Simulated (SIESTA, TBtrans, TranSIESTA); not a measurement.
# Transport through 5 Os atoms in a W chain, part 2 of 5

Aim: the current through 5 Os atoms in a W chain as the bias grows, with the potential solved under bias. The current runs along the third cell vector; the first and last atoms are layers of the leads.

SIESTA 5.4.2, TranSIESTA 5.4.2 and TBtrans 5.4.2; PBEsol, numerical atomic orbitals (DZP), PseudoDojo norm-conserving files converted to PSML; Green functions with half-infinite leads (the session's first sound run).

So far. Step 2 (One principal layer of the lead): SIESTA lists orbital radii in bohr. The longest on the lead's atoms, 6.66 bohr, is 3.52 Å, so two such orbitals overlap up to 7.04 Å; the nearest atoms of layers two apart are 11.25 Å apart. The projectors of the pseudopotentials let the Hamiltonian reach a little farther than the overlap.

## 3. Self-consistent junction, 0 V

This step: PBEsol, numerical atomic orbitals (DZP), PseudoDojo norm-conserving files converted to PSML; open system by non-equilibrium Green functions (TranSIESTA 5.4.2).

Now the junction itself. A periodic cycle gives a start, then the density is found from Green functions with open boundaries, summed on a complex contour that starts below the deepest valence shell.

File DEV.fdf:

```
SystemLabel DEV
NumberOfAtoms 17
NumberOfSpecies 2
%block ChemicalSpeciesLabel
  1 74 W
  2 76 Os
%endblock ChemicalSpeciesLabel
LatticeConstant 1.0 Ang
%block LatticeVectors
  9.000000 0.000000 0.000000
  0.000000 9.000000 0.000000
  0.000000 0.000000 38.371200
%endblock LatticeVectors
AtomicCoordinatesFormat Ang
%block AtomicCoordinatesAndAtomicSpecies
  4.500000 4.500000 1.125000 1
  4.500000 4.500000 3.375000 1
  4.500000 4.500000 5.625000 1
  4.500000 4.500000 7.875000 1
  4.500000 4.500000 10.125000 1
  4.500000 4.500000 12.375000 1
  4.500000 4.500000 14.625600 2
  4.500000 4.500000 16.905600 2
  4.500000 4.500000 19.185600 2
  4.500000 4.500000 21.465600 2
  4.500000 4.500000 23.745600 2
  4.500000 4.500000 25.996200 1
  4.500000 4.500000 28.246200 1
  4.500000 4.500000 30.496200 1
  4.500000 4.500000 32.746200 1
  4.500000 4.500000 34.996200 1
  4.500000 4.500000 37.246200 1
%endblock AtomicCoordinatesAndAtomicSpecies
XC.Functional GGA
XC.Authors PBEsol
PAO.BasisSize DZP
PAO.EnergyShift 0.01 Ry
PAO.SplitNorm 0.15
Mesh.Cutoff 300 Ry
ElectronicTemperature 300 K
Spin non-polarized
MaxSCFIterations 200
SCF.MustConverge true
SCF.DM.Tolerance 0.002
SCF.H.Tolerance 0.03 eV
TS.SCF.DM.Tolerance 0.0001
TS.SCF.H.Tolerance 2.205e-04 Ry
SCF.Mixer.Method Pulay
SCF.Mixer.Weight 0.1
SCF.Mixer.History 10
WriteMullikenPop 1
%block kgrid.MonkhorstPack
  1 0 0 0.0
  0 1 0 0.0
  0 0 4 0.0
%endblock kgrid.MonkhorstPack
%block TS.Elecs
  Left
  Right
%endblock TS.Elecs
%block TS.Elec.Left
  HS ELEC.TSHS
  DM-init bulk
  chemical-potential Left
  semi-inf-direction -A3
  electrode-position 1
  bulk true
  Eta 0.0001 eV
  Out-of-core true
  tbt.Out-of-core false
%endblock TS.Elec.Left
%block TS.Elec.Right
  HS ELEC.TSHS
  DM-init bulk
  chemical-potential Right
  semi-inf-direction +A3
  electrode-position end -1
  bulk true
  Eta 0.0001 eV
  Out-of-core true
  tbt.Out-of-core false
%endblock TS.Elec.Right
%block TS.ChemPots
  Left
  Right
%endblock TS.ChemPots
%block TS.ChemPot.Left
  mu V/2
  contour.eq
    begin
      C-Left
      T-Left
    end
%endblock TS.ChemPot.Left
%block TS.Contour.C-Left
  part circle
  from -110.0 eV + V/2 to -10 kT + V/2
  points 40
  method g-legendre
%endblock TS.Contour.C-Left
%block TS.Contour.T-Left
  part tail
  from prev to inf
  points 10
  method g-fermi
%endblock TS.Contour.T-Left
%block TS.ChemPot.Right
  mu -V/2
  contour.eq
    begin
      C-Right
      T-Right
    end
%endblock TS.ChemPot.Right
%block TS.Contour.C-Right
  part circle
  from -110.0 eV - V/2 to -10 kT - V/2
  points 40
  method g-legendre
%endblock TS.Contour.C-Right
%block TS.Contour.T-Right
  part tail
  from prev to inf
  points 10
  method g-fermi
%endblock TS.Contour.T-Right
TS.Elecs.Neglect.Principal true
TS.Contours.Eq.Pole 2.5 eV
%block TS.Contours.nEq
  neq
%endblock TS.Contours.nEq
%block TS.Contour.nEq.neq
  part line
  from -|V|/2 - 5 kT to |V|/2 + 5 kT
  delta 0.02 eV
  method mid-rule
%endblock TS.Contour.nEq.neq
SaveElectrostaticPotential true
DM.UseSaveDM true
SolutionMethod transiesta
TS.Voltage 0 eV
TS.SCF.dQ.Converge false
TS.Contours.nEq.Eta 0.005 eV
```

Command:

```
$ OMP_NUM_THREADS=1 mpirun -n 4 siesta DEV.fdf > main.scf0.out
```

The program printed:

```text
[set-up: chosen lines alone; mixer, timer, moment and ruler lines and repeats of a warning are left out throughout]
                           *  WELCOME TO SIESTA  *
reinit: Reading from file DEV.fdf
reinit: System Label: DEV
Semicore shell(s) with  8 electrons included in the valence for W
Semicore shell(s) with  8 electrons included in the valence for Os
# WARNING: This information might be incomplete!
siesta: System type = chain
initatomlists: Number of atoms, orbitals, and projectors:     17   323   544
redata: Spin configuration                          = none
redata: Mesh Cutoff                                 =   300.0000 Ry
redata: Max. number of SCF Iter                     =      200
Total number of electrons:   248.000000
siesta: k-grid: Number of k-points = 3
ts: Voltage                                         =    0.0000 Volts
ts: Electronic temperature                          =  300.000000 K
ts: Solution method                                 =    BTD
ts:           >> Electrodes <<
ts: >> Left
ts:   Semi-infinite direction for electrode         = negative wrt. E3
ts:   Chemical shift                                =    0.000000 eV
ts:   Electronic temperature                        =  300.000000 K
ts:   Bulk H, S in electrode region                 =    T
ts: >> Right
ts:   Semi-infinite direction for electrode         = positive wrt. E3
ts:   Chemical shift                                =    0.000000 eV
ts:   Electronic temperature                        =  300.000000 K
ts:   Bulk H, S in electrode region                 =    T
ts:            >> Residual contour <<
ts:    Number of poles                              =   16
ts:          >> Equilibrium contour <<
 Left principal cell is perfect!
 Right principal cell is perfect!
Attempting to read DM, EDM from TSDE file... Failed...
Attempting to read DM from file... Failed...
transiesta: Initialization run using siesta
InitMesh: MESH = 96 x 96 x 400 = 3686400
InitMesh: Mesh cutoff (required, used) =   300.000   300.339 Ry
[...]
iscf     Eharris(eV)        E_KS(eV)     FreeEng(eV)     dDmax    Ef(eV) dHmax(eV)
   scf:    1   -38282.439584   -38370.905790   -38370.976638  1.066737 -2.374038 14.307893
   scf:    2   -36626.069948   -37843.767442   -37843.819450  1.247736 -2.038710149.926142
   scf:    3   -38562.275688   -38316.233266   -38316.292105  0.495552 -2.497660 57.104910
   scf:    4   -38387.244328   -38369.943764   -38370.031592  0.495923 -2.618627 31.040693
   scf:    5   -38377.841457   -38374.708340   -38374.807147  0.124062 -2.781451 32.163881
   scf:    6   -38396.560518   -38391.588540   -38391.682534  0.296023 -3.312084  9.270067
   scf:    7   -38394.594589   -38394.482179   -38394.572081  0.179594 -3.623361  2.176129
   scf:    8   -38394.594473   -38394.658582   -38394.742176  0.042952 -3.745877  0.529172
   scf:    9   -38394.686807   -38394.692084   -38394.775118  0.015495 -3.733179  0.541576
   scf:   10   -38394.721958   -38394.709456   -38394.791189  0.008490 -3.743566  0.603550
   scf:   11   -38394.760357   -38394.751734   -38394.827972  0.038807 -3.757591  0.371058
   scf:   12   -38394.757271   -38394.755975   -38394.832111  0.005176 -3.755448  0.272840
   scf:   13   -38394.755633   -38394.756925   -38394.833017  0.002616 -3.754836  0.201349
   scf:   14   -38394.757808   -38394.757998   -38394.833791  0.002921 -3.750303  0.122065
   scf:   15   -38394.759625   -38394.759172   -38394.834834  0.004267 -3.749317  0.097054
   scf:   16   -38394.761181   -38394.760326   -38394.835330  0.002236 -3.746085  0.100976
   scf:   17   -38394.760520   -38394.760555   -38394.835533  0.001853 -3.743728  0.062735
   scf:   18   -38394.760093   -38394.760464   -38394.835544  0.001603 -3.742237  0.045431
   scf:   19   -38394.760599   -38394.760577   -38394.835623  0.000710 -3.742714  0.013298
SCF Convergence by DM+H criterion
max |DM_out - DM_in|         :     0.0007098267
max |H_out - H_in|      (eV) :     0.0132977097
SCF cycle converged after 19 iterations
[...]
*  WELCOME TO TRANSIESTA  *
[...]
transiesta: Initializing bulk DM in electrodes.
[...]
transiesta: Charge distribution, target =    248.00000
Total charge                  [Q]  :    248.01181
Device                        [D]  :    134.58851
Left                          [E1] :    54.55417
Left                 / device [C1] :     1.43456
Right                         [E2] :    54.55417
Right                / device [C2] :     1.43457
Other                         [O]  :      1.44583
Excess charge                [dQ]  :  1.18135E-02
ts-q:         D        E1        C1        E2        C2         dQ
ts-q:   134.855    54.554     1.448    54.554     1.447  0.303E+00
[...]
iscf     Eharris(eV)        E_KS(eV)     FreeEng(eV)     dDmax    Ef(eV) dHmax(eV)
ts-scf:    1   -45618.859575   -45615.904249   -45615.904249  0.016647 -3.742714  1.594990
ts-q:   132.259    54.554     1.385    54.554     1.381 -0.242E+01
ts-scf:    2   -45543.057199   -45592.033141   -45592.033141  0.157172 -3.742714 17.073686
ts-q:   134.625    54.554     1.427    54.554     1.429  0.357E-01
ts-scf:    3   -45623.874689   -45612.565649   -45612.565649  0.145926 -3.742714  1.898405
ts-q:   134.617    54.554     1.434    54.554     1.436  0.410E-01
ts-scf:    4   -45613.924581   -45613.298113   -45613.298113  0.029964 -3.742714  0.456571
ts-q:   134.618    54.554     1.436    54.554     1.435  0.435E-01
ts-scf:    5   -45613.370698   -45613.339389   -45613.339389  0.004934 -3.742714  0.221031
ts-q:   134.613    54.554     1.436    54.554     1.436  0.387E-01
ts-scf:    6   -45613.190539   -45613.265465   -45613.265465  0.003789 -3.742714  0.160515
ts-q:   134.607    54.554     1.436    54.554     1.436  0.327E-01
ts-scf:    7   -45612.992585   -45613.129001   -45613.129001  0.002287 -3.742714  0.153218
ts-q:   134.605    54.554     1.436    54.554     1.436  0.310E-01
ts-scf:    8   -45613.060072   -45613.094594   -45613.094594  0.001754 -3.742714  0.106116
ts-q:   134.601    54.554     1.437    54.554     1.437  0.284E-01
ts-scf:    9   -45612.998108   -45613.046349   -45613.046349  0.001421 -3.742714  0.071100
ts-q:   134.600    54.554     1.439    54.554     1.439  0.313E-01
ts-scf:   10   -45613.157735   -45613.102212   -45613.102212  0.002117 -3.742714  0.033676
ts-q:   134.594    54.554     1.438    54.554     1.438  0.245E-01
ts-scf:   11   -45612.883834   -45612.992853   -45612.992853  0.001294 -3.742714  0.034924
ts-q:   134.596    54.554     1.439    54.554     1.438  0.271E-01
ts-scf:   12   -45613.143912   -45613.068524   -45613.068524  0.001379 -3.742714  0.019988
ts-q:   134.593    54.554     1.438    54.554     1.438  0.232E-01
ts-scf:   13   -45612.979908   -45613.024116   -45613.024116  0.000541 -3.742714  0.014887
ts-q:   134.593    54.554     1.438    54.554     1.438  0.236E-01
ts-scf:   14   -45613.027857   -45613.026000   -45613.026000  0.000139 -3.742714  0.006922
ts-q:   134.594    54.554     1.438    54.554     1.438  0.241E-01
ts-scf:   15   -45613.036813   -45613.031423   -45613.031423  0.000123 -3.742714  0.009593
ts-q:   134.594    54.554     1.438    54.554     1.438  0.245E-01
ts-scf:   16   -45613.036304   -45613.033874   -45613.033874  0.000087 -3.742714  0.001919
SCF Convergence by DM+H criterion
max |DM_out - DM_in|         :     0.0000874956
max |H_out - H_in|      (eV) :     0.0019187045
     Q(TS) - Q(dev)          :     0.0244794553
SCF cycle converged after 16 iterations
[...]
siesta: E_KS(eV) =           -38395.0193
[...]
Max    1.307189    constrained
[...]
Max    1.307189    constrained
[...]
transiesta: Charge distribution, target =    248.00000
Total charge                  [Q]  :    248.02448
Device                        [D]  :    134.59385
Left                          [E1] :    54.55417
Left                 / device [C1] :     1.43822
Right                         [E2] :    54.55417
Right                / device [C2] :     1.43823
Other                         [O]  :      1.44583
Excess charge                [dQ]  :  2.44795E-02
[...]
siesta: Final energy (eV):
siesta:  Band Struct. =   -7861.469605
siesta:       Kinetic =   10573.798409
siesta:       Hartree =   27673.878971
siesta:         Edftu =       0.000000
siesta:       Eso     =       0.000000
siesta:    Ext. field =       0.000000
siesta:         Exch. =   -7562.080872
siesta:         Corr. =    -560.410580
siesta:     Bulk bias =       0.000000
siesta:   Exch.-corr. =   -8122.491452
siesta:  Ion-electron =  -68191.899512
siesta:       Ion-ion =    -328.305719
siesta:       Ekinion =       0.000000
siesta: D3 dispersion =       0.000000
siesta:         Total =  -38395.019303
ts:         E-dN  =       0.000000
ts:     Band Stru =   -4371.318891
ts:       Kinetic =    6095.793695
ts:      Ion-elec =  -70931.909370
ts:         Total =  -45613.033874
siesta:         Fermi =      -3.742714
siesta: Atomic forces (eV/Ang):
siesta:      1    0.000000    0.000000    0.019500
siesta:      2   -0.000000    0.000000   -0.028195
siesta:      3   -0.000000   -0.000000    0.048335
siesta:      4   -0.000000   -0.000000   -0.224552
siesta:      5    0.000000    0.000000    0.199407
siesta:      6    0.000000    0.000000    0.960435
siesta:      7    0.000000    0.000000   -0.476595
siesta:      8    0.000000   -0.000000    1.307189
siesta:      9    0.000000   -0.000000   -0.000235
siesta:     10   -0.000000    0.000000   -1.306771
siesta:     11   -0.000000   -0.000000    0.476654
siesta:     12   -0.000000   -0.000000   -0.961245
siesta:     13    0.000000    0.000000   -0.199206
siesta:     14    0.000000    0.000000    0.224531
siesta:     15   -0.000000    0.000000   -0.048201
siesta:     16   -0.000000   -0.000000    0.028328
siesta:     17   -0.000000    0.000000   -0.019380
siesta: ----------------------------------------
siesta:    Tot   -0.000000    0.000000    0.000000
[...]
WARNING: BASIS_ENTHALPY and BASIS_HARRIS_ENTHALPY files are deprecated. They will be removed in future releases.
[...]
Mulliken Atomic Populations:
Atom #   charge [q] valence [e]  Species
     1    -0.000000   14.000000  W
     2    -0.000000   14.000000  W
     3    -0.000426   14.000426  W
     4     0.004230   13.995770  W
     5    -0.030378   14.030378  W
     6     0.066645   13.933355  W
     7    -0.050730   16.050730  Os
     8    -0.003079   16.003079  Os
     9     0.003041   15.996959  Os
    10    -0.003142   16.003142  Os
    11    -0.050606   16.050606  Os
    12     0.066600   13.933400  W
    13    -0.030432   14.030432  W
    14     0.004224   13.995776  W
    15    -0.000426   14.000426  W
    16     0.000000   14.000000  W
    17     0.000000   14.000000  W
--------------------
 Total    -0.024479
[...]
dhscf: Vacuum level (max, mean) =    0.575229    0.170611 eV
[...]
Job completed
Job completed
```

The job ended after 41 s (4 MPI ranks of Arm Neoverse V1, shared host; peak memory 1.2 GiB).

Numbers from this step:

* orbitals: 323
* excess charge of the open region: 0.0245 e

The open region is not held to a fixed charge; it ends 0.025 electron over neutrality, which is small. The largest force on an atom between the electrode layers and over 3 Å from them is 1.3 eV/Å, so this geometry lies well off its minimum at this level.

## 4. Transmission at zero bias

This step: PBEsol, numerical atomic orbitals (DZP), PseudoDojo norm-conserving files converted to PSML; open system by non-equilibrium Green functions (TBtrans 5.4.2).

T(E) comes from the Green function of the saved Hamiltonian with both leads attached, energy by energy.

File TBT.fdf:

```
TS.Voltage 0 eV
%block TBT.k
  1 0 0 0.0
  0 1 0 0.0
  0 0 1 0.0
%endblock TBT.k
%block TBT.Contour.line
  from -2.0125 eV to 2.0125 eV
  delta 0.025 eV
  method mid-rule
%endblock TBT.Contour.line
TBT.T.Bulk true
TBT.DOS.Gf true
TBT.T.Eig 3
TBT.Elecs.Eta 0.0001 eV
TBT.DOS.A true
TBT.Current.Orb true
%include DEV.fdf
```

Command:

```
$ OMP_NUM_THREADS=1 mpirun -n 4 tbtrans TBT.fdf > main.tbt0.out
```

The program printed:

```text
[set-up: chosen lines alone; mixer, timer, moment and ruler lines and repeats of a warning are left out throughout]
                           *  WELCOME TO TBtrans  *
reinit: Reading from file TBT.fdf
reinit: System Label: DEV
tbt: Number of transport k-points = 1
tbt: Electronic temperature (reference)             =  300.0000 K
tbt: No applied bias
tbt:           >> Electrodes <<
tbt: >> Left
tbt:   Chemical shift                               =    0.000000 eV
tbt:   Electronic temperature                       =  300.000000 K
tbt:   Electrode self-energy imaginary Eta          =  0.1000E-03 eV
tbt: >> Right
tbt:   Chemical shift                               =    0.000000 eV
tbt:   Electronic temperature                       =  300.000000 K
tbt:   Electrode self-energy imaginary Eta          =  0.1000E-03 eV
ts:              >> TBtrans contour <<
 Left principal cell is perfect!
 Right principal cell is perfect!
Region (9): [A]-device
  [ 5 -- 13 ]
  [ 1 -- 4 ]
  [ 5 -- 7 ]
  [ 14 -- 17 ]
  [ 11 -- 13 ]
Region (3): [TRI] device region
tbt: [memory] sum of electrode and sparse: 1.640 MB
tbt: Estimated file size of DEV.TBT.nc: 9.972 MB
[...]
Currents (ensure entire Fermi function window):
Left -> Right, V [V] / I [A]:  0.00000     V /  0.00000     A
Left -> Right, V [V] / P [W]:  0.00000     V /  0.00000     W
```

Wall time 3.4 s (4 MPI ranks); peak memory 0.19 GiB.

Numbers from this step:

```
transmission at the Fermi level : 5.373
open channels of the lead       : 5.998
conductance                     : 5.401 G₀
thermopower                     : 1.141 μV/K
```

One spin. Table of transmission by energy, zero at the Fermi level:

| energy (eV) | transmission |
| --- | --- |
| -2.0000 | 3.76 |
| -1.7500 | 3.81 |
| -1.5000 | 3.84 |
| -1.2500 | 3.89 |
| -1.0000 | 3.94 |
| -0.7500 | 3.96 |
| -0.5000 | 4.91 |
| -0.2500 | 5.87 |
| 0.0000 | 5.37 |
| 0.2000 | 5.69 |
| 0.2500 | 5.46 |
| 0.5000 | 3.80 |
| 0.7500 | 3.85 |
| 1.0000 | 3.49 |
| 1.2500 | 3.14 |
| 1.5000 | 2.79 |
| 1.7500 | 2.29 |
| 2.0000 | 1.72 |

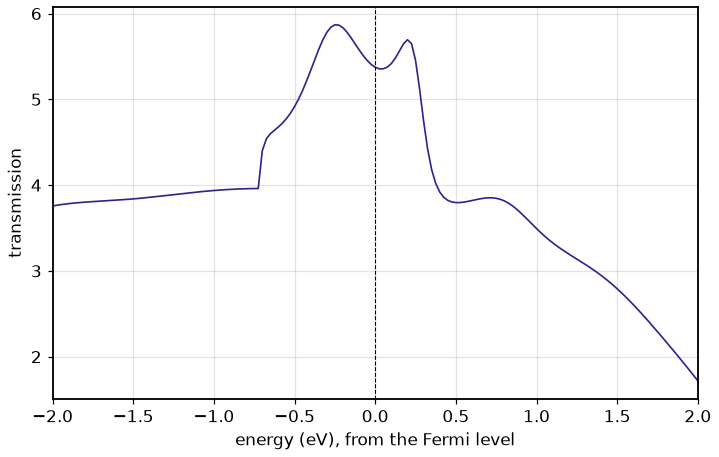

Transmission against energy.

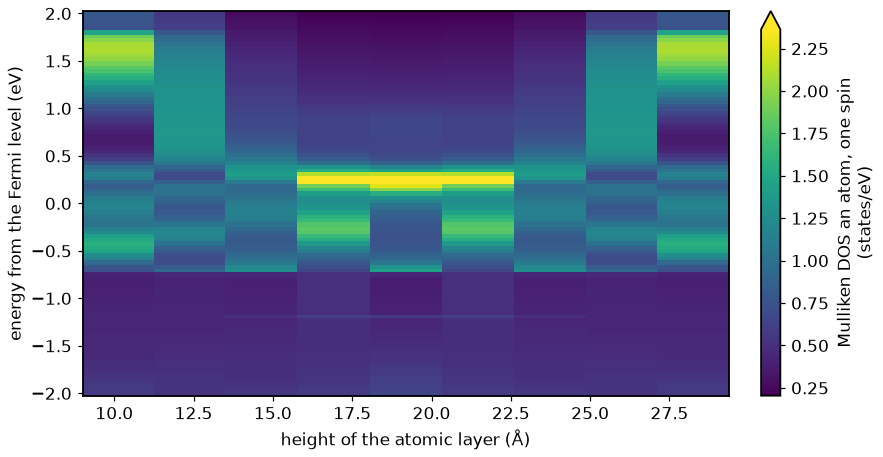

Mulliken DOS an atom, one spin over height of the atomic layer and energy from the Fermi level.

One spin. The open channels of the lead by energy, zero at the Fermi level:

| energy (eV) | open channels of the lead |
| --- | --- |
| -2.0000 | 4.00 |
| -1.7500 | 4.00 |
| -1.5000 | 4.00 |
| -1.2500 | 4.00 |
| -1.0000 | 4.00 |
| -0.7500 | 4.00 |
| -0.5000 | 6.00 |
| -0.2500 | 6.00 |
| 0.0000 | 6.00 |
| 0.2500 | 6.00 |
| 0.5000 | 6.00 |
| 0.7500 | 6.00 |
| 1.0000 | 6.00 |
| 1.2500 | 6.00 |
| 1.5000 | 6.00 |
| 1.7500 | 6.00 |
| 2.0000 | 4.00 |

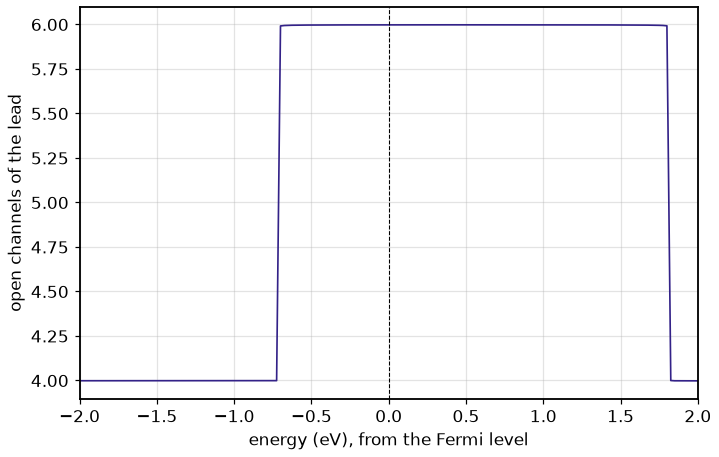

Open channels of the lead, plotted against energy.

One spin; device region. Table of density of states, device by energy, zero at the Fermi level; read off at these points:

| energy (eV) | density of states, device (states/eV) |
| --- | --- |
| -2.000 | 5.10 |
| -1.750 | 4.55 |
| -1.500 | 4.18 |
| -1.250 | 4.00 |
| -1.000 | 3.88 |
| -0.750 | 4.03 |
| -0.500 | 9.28 |
| -0.325 | 11.0 |
| -0.250 | 10.7 |
| 0.000 | 9.83 |
| 0.250 | 13.7 |
| 0.500 | 7.69 |
| 0.750 | 6.83 |
| 1.000 | 7.09 |
| 1.250 | 7.69 |
| 1.500 | 8.31 |
| 1.550 | 8.33 |
| 1.750 | 7.20 |
| 2.000 | 3.84 |

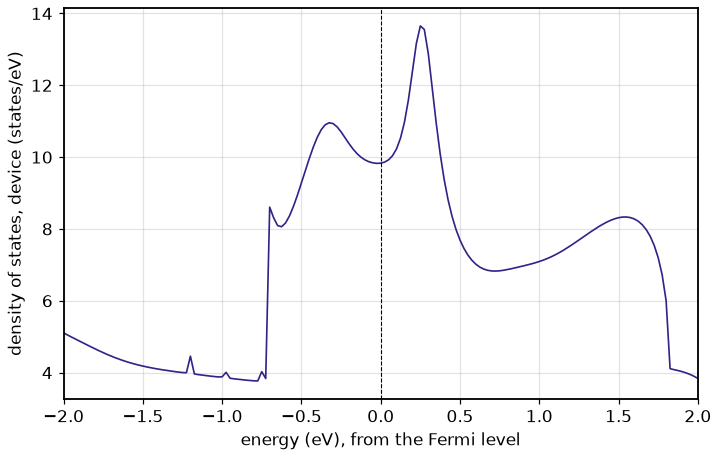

Density of states, device against energy.

The eigenchannel transmission by energy, zero at the Fermi level:

| energy (eV) | channel 1 | channel 2 | channel 3 |
| --- | --- | --- | --- |
| -2.000 | 0.979 | 0.967 | 0.905 |
| -1.500 | 1.000 | 0.957 | 0.957 |
| -1.000 | 0.999 | 0.999 | 0.999 |
| -0.500 | 0.999 | 0.996 | 0.975 |
| 0.000 | 0.999 | 0.933 | 0.916 |
| 0.500 | 0.999 | 0.926 | 0.912 |
| 1.000 | 0.999 | 0.990 | 0.990 |
| 1.500 | 1.000 | 0.869 | 0.869 |
| 2.000 | 1.000 | 0.355 | 0.355 |

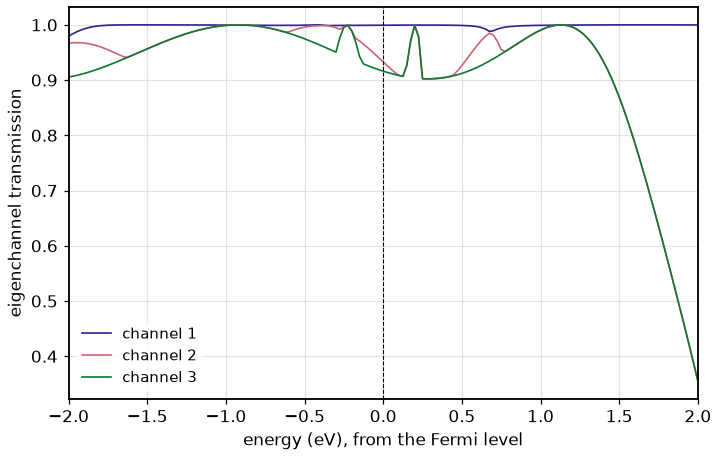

Eigenchannel transmission against energy.

The conductance is 5.40 G0. The largest eigenchannels at the Fermi level pass 1.00, 0.93 and 0.92; of T(E_F) = 5.37, 2.5 runs in channels that were not listed. By hand: With G0 = 2e²/h = 77.48 µS, G = 5.40 × 77.48 µS = 418 µS, a resistance of 2.39 kΩ. Mott's formula S = −(π²k²T/3e) d ln T/dE has the factor 7.33 µV/K × eV at 300 K; T(−0.05 eV) = 5.454 and T(+0.05 eV) = 5.355 give a slope of -0.182 per eV and S ≈ 1.33 µV/K, against 1.14 from the full integral.

(Part 2 of 5 ends here.)

[Logs are printed without paths, hosts, clocks, repeated set-up lines and the standing remarks that a program may print on its own settings, such as how far it seeks lower states.]

[Hosts, paths, dates, database ids (printed as entryN), source tags and the programs' standing remarks are cut or masked in the printed files.]

[The hand estimate by Mott's formula is printed only where it lies within 25 % of the full integral.]
